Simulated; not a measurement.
# 1 ML Co on Ir(001), 1 substrate layers: parallel and opposed starts, part 2 of 2

Aim: find out whether 1 ML Co on Ir(001), 1 substrate layers carries moments, and which collinear order costs least.

Plane-wave spin-polarised DFT; first run at PBE; each input names its own settings.

So far, largest site moment (μB): step 4 (order 1, typed as ferro +) 1.76.

**5. Start 2: antiferro q=(1/2,1/2,0) +−**

Level of this step: PBE; plane-wave spin-polarised DFT, collinear, PAW, self-consistent single point; PAW set soft_1.

Wavevectors q are in fractions of the reciprocal vectors of the first cell as typed.

Opposed moments come next; the k mesh has the same density, so that energies compare.

This order needs a doubled cell of 4 atoms.

File input.yaml:

```yaml
crystal:
  lattice:
    - [5.418136, 0.0, 0.0]
    - [2.709068, 2.709068, 0.0]
    - [0.0, 0.0, 15.764674]
  atoms:
    - { symbol: Ir, position: [0.0, 0.0, 0.4506683] }
    - { symbol: Ir, position: [0.5, 0.0, 0.4506683] }
    - { symbol: Co, position: [0.0, 0.5, 0.5493317], spin: 2.0 }
    - { symbol: Co, position: [0.5, 0.5, 0.5493317], spin: -2.0 }
magnetization:
  spin_polarized: true
kpoints:
  mp_grid: { grid: [7, 14, 1] }
hamiltonian:
  xc: pbe
  pseudopotentials: { kind: paw, paw: { folder: soft_1 } }
scf:
  occupations: { method: fermi_dirac, width: 0.1 }
  lower_state_search: "off"
checkpoint:
  write: ground.run
  compress: false
  write_wavefunctions: false
  write_every: 100000
```

Launch:

```sh
$ dft run input.yaml --threads 4 --pin off --max-ram 8192MiB --backend cpu --events-out ev --progress --plain --runs-dir out
```

Numbers of over 12 decimals in the logs are rounded to 6 here.

Log:

```text
[...]
Crystal: 4 atoms, lattice volume = 231.395 Å³
Basis set: ecut = 420 eV, 4517 PW (Γ)
Bands: 44, of which v1, the nominal top of the filled ones, is band 34 counted from 1 (33 counted from 0)
Symmetry: 8 space group operations
[...]
k-points: 20 of 98
[...]
Starting moments: Σ|m| = 4 μB on 2 of 4 sites
Starting magnetic order: antiferromagnet; a translation exchanges its spin sublattices: spin-degenerate at every k-point
[...]
SCF iter   1: F=—  HF=-34123.868710 eV  |F-HF|=—  |Δ(HF+E_count)|=         —  Δρ=6.95e-2 (↑6.95e-2 ↓6.95e-2)  dr2=4.47e1  dr2_m=3.33e0  M=0.000 μB ∫|m|=1.983 μB  β_m=0.30  ethr=3.10e-3  ⟨swp⟩=9.5  Hψ=4415  notcnv=0  defer=10
[...]
SCF iter  26: F=-34121.170506 eV  HF=-34121.170506 eV  |F-HF|=2.59e-8  |Δ(HF+E_count)|=   1.28e-7  Δρ=1.87e-6 (↑1.87e-6 ↓1.86e-6)  dr2=2.82e-8  dr2_m=2.49e-9  M=0.000 μB ∫|m|=3.551 μB  ethr=1.47e-10  ⟨swp⟩=2.6  Hψ=1679  notcnv=0
SCF 1 converged in 26 iterations: F = -34121.170506 eV  dr2 = 2.82e-8
[...]
SCF converged after 26 iterations
Magnetization: 0.0000 μB (34.0000 up, 34.0000 down)
Absolute magnetization: 3.5512 μB (∫|ρ↑−ρ↓|, with the PAW one-centre terms)
[...]
Per-site moments (μB) at R_I (Å): [(-4.8554413387176605e-17, 1.017863), (1.5264384712936687e-16, 1.017863), (1.558201, 1.017863), (-1.558201, 1.017863)]
Free energy (F): -34121.170506 eV
[...]
Internal energy: -34120.843651 eV  (E = F + TS)
E sigma→0 (E₀):  -34121.007078 eV
Entropy (-TS):   -0.326855 eV (-81.714 meV/atom)
Fermi energy:    1.082313 eV
[...]
```

Run time: 8.1 s. Hardware: 4 threads of Arm Neoverse V2, shared host; peak memory 0.66 GiB.

Site moment by atom:

```csv
atom,site moment (μB)
Ir1,0.00
Ir2,0.00
Co3,1.56
Co4,-1.56
```

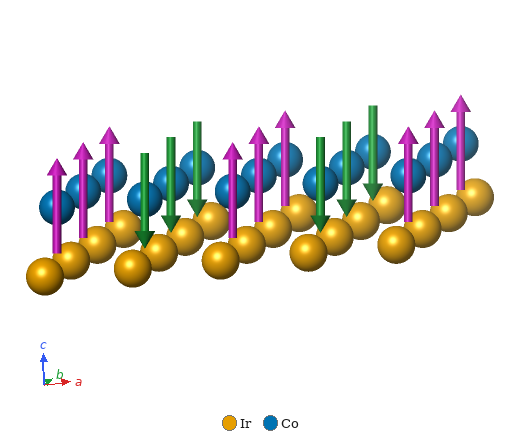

Site moment as arrows, the longest 1.56 μB. Up and down stand for the sign. Arrows give size and sign along the axis of quantisation, drawn up and down the page. The two directions have two colours. 2×3×1 cells are drawn. Some periodic images of atoms are drawn too.

The run ends antiferromagnetic, with moments up to 1.56 μB, 40.2 meV an atom above the first run in free energy.

**6. Order 3, typed as antiferro q=(0,1/2,0) +−**

A self-consistent run from these starting moments shows which magnetic state they lead to.

This order needs a doubled cell of 4 atoms.

This run holds the same structure in another cell (a 5.418 → 2.709 Å, b 3.831 → 5.418 Å, γ 45.0 → 90.0°).

input.yaml, the sections that differ from step 5:

```yaml
crystal:
  lattice:
    - [2.709068, 0.0, 0.0]
    - [0.0, 5.418136, 0.0]
    - [0.0, 0.0, 15.764674]
  atoms:
    - { symbol: Ir, position: [0.0, 0.0, 0.4506683] }
    - { symbol: Ir, position: [0.0, 0.5, 0.4506683] }
    - { symbol: Co, position: [0.5, 0.25, 0.5493317], spin: 2.0 }
    - { symbol: Co, position: [0.5, 0.75, 0.5493317], spin: -2.0 }
kpoints:
  mp_grid: { grid: [14, 7, 1] }
# magnetization, hamiltonian, scf, checkpoint: as in step 5
```

Log:

```text
[...]
Crystal: 4 atoms, lattice volume = 231.395 Å³
Basis set: ecut = 420 eV, 4515 PW (Γ)
Bands: 44, of which v1, the nominal top of the filled ones, is band 34 counted from 1 (33 counted from 0)
Symmetry: 4 space group operations
[...]
k-points: 32 of 98
[...]
Starting moments: Σ|m| = 4 μB on 2 of 4 sites
[...]
Absolute magnetization: 3.6936 μB (∫|ρ↑−ρ↓|, with the PAW one-centre terms)
[...]
Per-site moments (μB) at R_I (Å): [(-1.8350971530199467e-16, 1.017863), (1.859208781318104e-16, 1.017863), (1.597909, 1.017863), (-1.597909, 1.017863)]
Free energy (F): -34121.198904 eV
[...]
Internal energy: -34120.909099 eV  (E = F + TS)
E sigma→0 (E₀):  -34121.054002 eV
Entropy (-TS):   -0.289805 eV (-72.451 meV/atom)
Fermi energy:    1.128161 eV
[...]
[key lines of the parts left out:]
SCF converged after 25 iterations
Magnetization: 0.0000 μB (34.0000 up, 34.0000 down)
```

Run time: 12 s. Hardware: 4 threads; peak memory 0.73 GiB.

Site moment by atom:

```csv
atom,site moment (μB)
Ir1,0.00
Ir2,0.00
Co3,1.60
Co4,-1.60
```

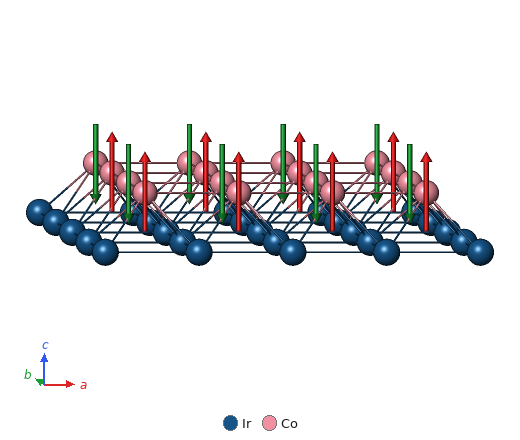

Site moment as arrows, the longest 1.60 μB. Up and down stand for the sign. Arrows give size and sign along the axis of quantisation, drawn up and down the page. The two directions have two colours. 4×2×1 cells are drawn. Some periodic images of atoms are drawn too.

The run ends antiferromagnetic, with moments up to 1.60 μB, 33.1 meV an atom above the first run in free energy.

**7. Energies of the orders**

Lowest of the starts tried; no proof of the ground state. Ranking, by row:

```csv
typed order,final state,order kept,energy over the lowest (meV an atom),energy (meV a magnetic atom),largest moment (μB),net moment (μB a cell),atoms
ferro +,ferromagnetic,yes,0,0,1.762,2.373,2
"antiferro q=(0,1/2,0) +-",antiferromagnetic,yes,33.09,66.17,1.598,0,4
"antiferro q=(1/2,1/2,0) +-",antiferromagnetic,yes,40.19,80.37,1.558,0,4
```

**8. Outcome**

- lowest state found: ferromagnetic (typed ferro +)
- largest site moment in that state: 1.76 μB
- net moment a cell in that state: 2.37 μB
- next state: antiferromagnetic, 66.2 meV a magnetic atom higher

In words: Of the runs that finished, the ferromagnetic state from the start «ferro +» lies lowest, with moments up to 1.76 μB, 66 meV a magnetic atom below the next, an antiferromagnetic state. A coupling run on the lowest state with moments reads a negative rotation (-14 meV a cell at q = (0.14, 0.14, 0.00) of its cell, a point of a coarse mesh), so another order, collinear or not, may lie lower; for orders in the ranking the self-consistent energies outweigh this reading. These are free energies at a smearing of 0.1 eV.

Caveats: Only free energies at a smearing of 0.1 eV are compared; with states at the Fermi level the differences shift at zero width. Only the starts of this study were tried; further patterns, canted and longer-period orders are not in the ranking. The self-consistent state leaves out spin–orbit coupling, though moments sit on 4d or 5d atoms. The program's own search for lower states was off in the run that this rests on.

[Logs and program files are shortened in this print: banners, set-up blocks, solver, clock and traceback lines can be left out without a mark of their own.]

[Logs are printed without paths, hosts, clocks, repeated set-up lines and the standing remarks that a program may print on its own settings, such as how far it seeks lower states.]

[Hosts, paths, dates, database ids (printed as entryN), source tags and the programs' standing remarks are cut or masked in the printed files.]

[Where a cell is said to come from a database of computed structures, the database is the Materials Project.]
